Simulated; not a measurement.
# Phonons of TiC

TiC in the hexagonal space group P6₃/mmc, a = 3.615 Å and c = 4.287 Å. Frequencies computed with PBE from force constants that density-functional perturbation theory gave on 3 × 3 × 4 wavevectors (a plane-wave cutoff of 420 eV and 15 × 15 × 12 k-points), at the computed lattice constants.

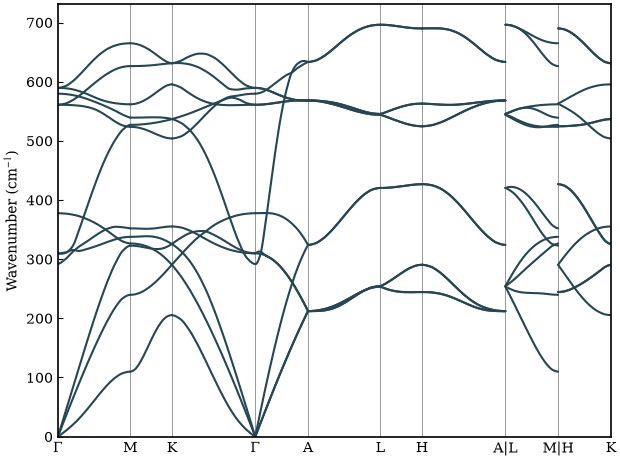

**What is the highest frequency on the path, in cm⁻¹ and in meV?** 696 cm⁻¹, which is 86.3 meV.

**How many atoms does the primitive cell hold, judging by the number of branches?** Four: there are 12 branches, three for each atom.

**Which of the acoustic branches coincide along a line from Γ?** Along Γ–A, for example, the two lowest branches coincide: they are the transverse acoustic pair, which reaches 212 cm⁻¹ at A.

The structure was drawn up for calculations; no measured crystal of this kind stands behind it.

Measured cost: 16 min on 4 threads of Intel Xeon 6975P-C (Granite Rapids), shared host (DFPT phonons, PBE, TiC, 4 atoms, k-mesh 15×15×12, cutoff 420 eV, q-mesh 3×3×4).
